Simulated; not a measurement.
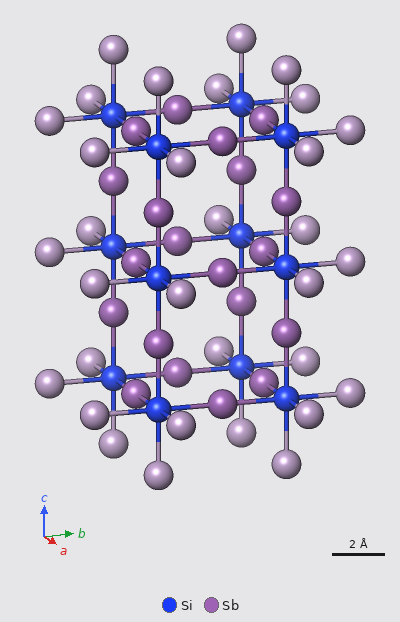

The input geometry (ball-and-stick view of the cell of the calculation, seen slightly off an axis; neighbours outside the cell are drawn fainter). Near neighbours in the crystal (not all of them lie inside the picture): Si has 6 Sb at 2.65 Å; Sb has 2 Si at 2.65 Å.

## Single-point calculation of Sb3Si

The run: single-point calculation of Sb3Si (8 atoms in the cell). Method and program: DFT PBE, scalar-relativistic, plane waves, PAW, no spin polarisation.

The structure was made by swapping elements on the sites of another compound; it need not be a known phase. It belongs to a series of runs on one base structure; here: ReO3 type (Pm-3m, No. 221); cell x2.

## Input
```yaml
crystal:
  lattice:
    - [0.0, 5.2917629388, 0.0]
    - [0.0, 0.0, 5.2917629388]
    - [10.5835258776, 0.0, 0.0]
  atoms:
    - { symbol: Si, position: [1.0, 0.0, 0.5] }
    - { symbol: Si, position: [1.0, 0.0, 0.0] }
    - { symbol: Sb, position: [0.0, 1.0, 0.25] }
    - { symbol: Sb, position: [0.0, 0.0, 0.75] }
    - { symbol: Sb, position: [0.5, 0.0, 0.5] }
    - { symbol: Sb, position: [0.5, 0.0, 0.0] }
    - { symbol: Sb, position: [0.0, 0.5, 0.5] }
    - { symbol: Sb, position: [0.0, 0.5, 0.0] }
basis:
  ecutwfc: 420
kpoints:
  mp_grid: { grid: [4, 4, 2] }
hamiltonian:
  xc: pbe
scf:
  occupations: { method: gaussian, width: 0.1 }
output:
  forces: true
  stress: true
  eigenvalues: true
```

Machine: 1 thread of Intel Xeon (Granite Rapids), 192 GiB of memory available, shared host.

Command:
```bash
dft run input.yaml --threads 1 --pin off --max-ram 2560MiB --backend cpu --events-out ev --progress --plain --runs-dir out
```

## Log
```
Engine: dft, x86_64-unknown-linux-gnu
Pseudopotentials: kind: paw
Pseudopotential: Si, paw, valence charge 4, recommended cutoff 420 eV (normal), Si.paw
Pseudopotential: Sb, paw, valence charge 15, recommended cutoff 420 eV (normal), Sb.paw
Functional definition: PBE
  parameter kappa = 0.804
  parameter beta = 0.06672455060314922
  exchange = pbe_x(kappa = kappa, mu = beta*pi^2/3)
  correlation = pbe_c(beta = beta)
Crystal: 8 atoms, lattice volume = 296.368 Å³
Basis set: ecut = 420 eV, 5819 PW (Γ), exchange–correlation on 72×72×144 points (8 copies of the dense FFT grid, shifted against one another)
Bands: 59, of which v1, the nominal top of the filled ones, is band 49 counted from 1 (48 counted from 0)
Symmetry: 32 space group operations
Space group: Pm-3m (ITA 221), of the structure as read, at distance tolerance 6.7e-5 Å
k-points: 12 of 32
Non-local potential: Si, projectors of the file, l = 0: 2, l = 1: 2, l = 2: 2
Non-local potential: Sb, projectors of the file, l = 0: 2, l = 1: 2, l = 2: 2, l = 3: 2
PAW form: soft (Blöchl's): semilocal exchange-correlation on the pseudo side does not see the compensation charge
PAW one-centre angular grid: Si, 110 points (default); XC on 64 Gauss nodes
PAW one-centre angular grid: Sb, 590 points (default); XC on 64 Gauss nodes
Initial density: superposition of atomic densities (neutral atoms: chi_scale 0, normalization atom), corrected by the library's trained network
Initial wavefunctions: pseudopotential atomic-orbital guess
Functional: x = pbe(κ = 0.804, μ = 0.2195149727645171), c = pbe(β = 0.06672455060314922)
SCF iter   1: F=—  HF=-40172.203819 eV  |F-HF|=—  |Δ(HF+E_count)|=         —  Δρ=2.13e-3  dr2=2.18e-2  ethr=1.77e-3  ⟨swp⟩=11.2  Hψ=3205  notcnv=0
preconditioner: auto → LDOS  [insulator: Δε(μ)=0.149 eV  Ē_g=6.781 eV  σ=0.100 eV  W_gap=0.55  n_scr=54 (ndim 8)  ℏωp=13.3 eV  f_vac=0.125  D(μ)=3.52/eV (n_scr^D=16)  ε∞_Penn≈4.8  β→1.0]
SCF iter   2: F=—  HF=-40172.209236 eV  |F-HF|=—  |Δ(HF+E_count)|=   5.42e-3  Δρ=1.14e-3  dr2=1.46e-2  ethr=2.22e-5  ⟨swp⟩=2.8  Hψ=1264  notcnv=0  defer=5
SCF iter   3: F=—  HF=-40172.204690 eV  |F-HF|=—  |Δ(HF+E_count)|=   4.55e-3  Δρ=2.76e-4  dr2=4.27e-4  ethr=1.49e-5  ⟨swp⟩=2.0  Hψ=872  notcnv=0  defer=5
SCF iter   4: F=—  HF=-40172.204893 eV  |F-HF|=—  |Δ(HF+E_count)|=   2.03e-4  Δρ=7.20e-5  dr2=1.96e-5  ethr=4.35e-7  ⟨swp⟩=2.0  Hψ=903  notcnv=0  defer=5
SCF iter   5: F=—  HF=-40172.204891 eV  |F-HF|=—  |Δ(HF+E_count)|=   1.72e-6  Δρ=1.58e-5  dr2=9.74e-7  ethr=2.00e-8  ⟨swp⟩=2.2  Hψ=987  notcnv=0  defer=5
SCF iter   6: F=-40172.204892 eV  HF=-40172.204892 eV  |F-HF|=1.41e-8  |Δ(HF+E_count)|=   5.27e-7  Δρ=3.95e-6  dr2=5.07e-8  ethr=1.02e-10  ⟨swp⟩=12.7  Hψ=3323  notcnv=0
SCF 1 converged in 6 iterations: F = -40172.204892 eV  dr2 = 5.07e-8
  greatest PAW one-centre occupation: 0.996 electrons in one spin orbital (limit 2), on the Sb atom at site 3 (counted from 0), in its partial waves of l = 2
SCF converged after 6 iterations
Free energy (F): -40172.204892 eV
Harris-Foulkes:  -40172.204892 eV  (|F-HF|=1.41e-8)
Internal energy: -40172.186539 eV  (E = F + TS)
E sigma→0 (E₀):  -40172.195716 eV
Entropy (-TS):   -0.018352 eV (-2.294 meV/atom)
Fermi energy:    5.669223 eV
--- Per-component energies (eV) ---
  E_band       = -1380.999302
  E_kinetic    = 1313.211992
  E_local      = -12171.627651  (includes V_loc(G=0)·N_el)
  E_nonlocal   = 2222.334332
  E_hartree    = 5441.498705
  E_xc         = -935.235836
  E_vxc        = -662.736272  (∫ρ·V_xc dr)
  E_paw        = -28473.474536  (= ΣΔE_a)
  E_vpaw       = -2965.156773  (= ΣTr[D̂ρ^β])
  E_aug_tail   = 0.000005  (compensation charges beyond the density's cutoff)
  E_ewald      = -7568.893550
  E_smearing   = -0.018352  (= −TS)
  E_closure    = 0.000000  (closes the sum)
  Σ components = -40172.204892   (vs F -40172.204892, Δ=0.00e0)
--- Forces (eV/Å), atoms counted from 1 ---
  atom   1  Si     0.00000000     0.00000000    -0.00000000
  atom   2  Si     0.00000000     0.00000000    -0.00000000
  atom   3  Sb     0.00000000     0.00000000     0.00000000
  atom   4  Sb     0.00000000     0.00000000     0.00000000
  atom   5  Sb     0.00000000     0.00000000    -0.00000000
  atom   6  Sb     0.00000000    -0.00000000    -0.00000000
  atom   7  Sb     0.00000000     0.00000000    -0.00000000
  atom   8  Sb     0.00000000    -0.00000000     0.00000000
  max |Σ_I F_I| component: 1.72e-29 eV/Å
--- Stress (GPa, compression-positive) ---
       -0.527827      -0.000000       0.000000
       -0.000000      -0.527835       0.000000
        0.000000       0.000000      -0.527835
  P = ⅓ Tr σ = -0.5278 GPa (-5.278 kbar)
--- Band table (eV; the first three rows and the last of 12) ---
  k-point 0: bands = ["-23.5132", "-23.5030", "-23.4914", "-23.4827", "-23.4827", "-23.4827", "-23.4587", "-23.4587", "-23.4587", "-23.4584", "-23.4409", "-23.4409", "-23.4407", "-23.4407", "-23.4228", "-23.4228", "-23.4228", "-23.4228", "-23.4094", "-23.4093", "-23.4092", "-23.4052", "-23.4050", "-23.4050", "-23.4049", "-23.4049", "-23.4049", "-23.4037", "-23.3980", "-23.3925", "-6.3955", "-5.8833", "-3.9379", "-2.4392", "-2.4391", "-2.3873", "0.4260", "0.5921", "0.5921", "0.5921", "0.8927", "0.8927", "1.7234", "4.6055", "4.6897", "4.6897", "5.3162", "6.0828", "6.0828", "6.0828", "6.2945", "6.2945", "6.3148", "6.3148", "6.3148", "7.1424", "7.3505", "9.7565", "9.7565"]
  k-point 1: bands = ["-23.5091", "-23.5091", "-23.4860", "-23.4860", "-23.4827", "-23.4827", "-23.4586", "-23.4586", "-23.4535", "-23.4535", "-23.4535", "-23.4535", "-23.4281", "-23.4281", "-23.4281", "-23.4281", "-23.4228", "-23.4228", "-23.4093", "-23.4093", "-23.4072", "-23.4072", "-23.4050", "-23.4050", "-23.4050", "-23.4050", "-23.4050", "-23.4050", "-23.3946", "-23.3946", "-6.1841", "-6.1841", "-3.2162", "-3.2162", "-2.4135", "-2.4135", "0.4172", "0.4172", "0.7309", "0.7309", "0.7309", "0.7309", "3.3491", "3.3491", "5.3250", "5.3250", "5.3250", "5.3250", "5.6588", "5.6588", "5.8204", "5.8204", "6.2558", "6.2558", "6.2558", "6.2558", "9.8729", "9.8729", "10.7906"]
  k-point 2: bands = ["-23.5091", "-23.4999", "-23.4919", "-23.4861", "-23.4856", "-23.4827", "-23.4585", "-23.4535", "-23.4535", "-23.4535", "-23.4412", "-23.4411", "-23.4408", "-23.4407", "-23.4281", "-23.4281", "-23.4278", "-23.4228", "-23.4093", "-23.4072", "-23.4072", "-23.4071", "-23.4052", "-23.4050", "-23.4050", "-23.4049", "-23.4030", "-23.4027", "-23.3992", "-23.3946", "-6.1841", "-5.6317", "-3.8842", "-3.2162", "-3.0398", "-2.4135", "-0.5697", "0.4172", "0.7309", "0.7309", "1.0413", "3.1795", "3.2071", "3.3491", "4.7415", "4.9576", "5.3249", "5.3249", "5.4445", "5.6588", "5.8204", "5.8491", "6.2558", "6.2558", "6.7693", "7.1992", "7.6496", "9.8729", "10.7906"]
  k-point 11: bands = ["-23.4931", "-23.4931", "-23.4929", "-23.4929", "-23.4929", "-23.4929", "-23.4434", "-23.4434", "-23.4420", "-23.4420", "-23.4420", "-23.4420", "-23.4406", "-23.4406", "-23.4406", "-23.4406", "-23.4389", "-23.4389", "-23.4101", "-23.4101", "-23.4034", "-23.4034", "-23.4023", "-23.4023", "-23.4016", "-23.4016", "-23.4009", "-23.4009", "-23.4009", "-23.4009", "-4.8974", "-4.8974", "-3.7750", "-3.7750", "-3.7750", "-3.7750", "-2.2831", "-2.2831", "2.6690", "2.6690", "3.3361", "3.3361", "3.3361", "3.3361", "3.3369", "3.3369", "5.8893", "5.8893", "6.6916", "6.6916", "6.6916", "6.6916", "7.7605", "7.7605", "7.7605", "7.7605", "8.1433", "8.1433", "8.3199"]
```

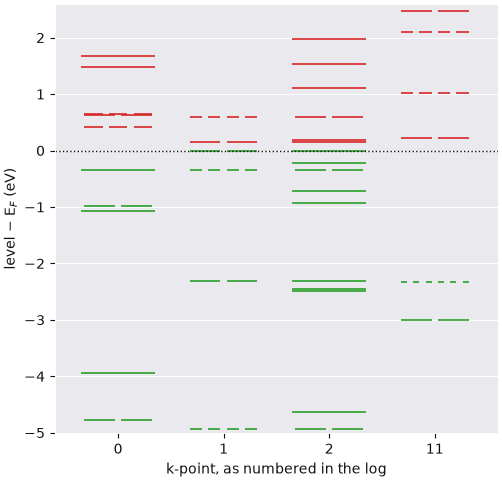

Kohn–Sham levels near the Fermi level (dotted) at the few k-points that the log prints; levels within 0.02 eV of each other stand side by side. The system is metallic on the full mesh.

## Results in brief

- outcome: converged
- space group (tolerance 0.01 Å): Pm-3m (221)
- electrons treated: 98
- free energy: −40172.2049 eV
- Fermi energy: 5.669 eV
- gap on the k-point mesh: none (metallic)
- pressure: −0.53 GPa
- largest force (length of the vector): under 0.001 eV/Å
- wall time: 5 s
- peak memory: 0.58 GiB
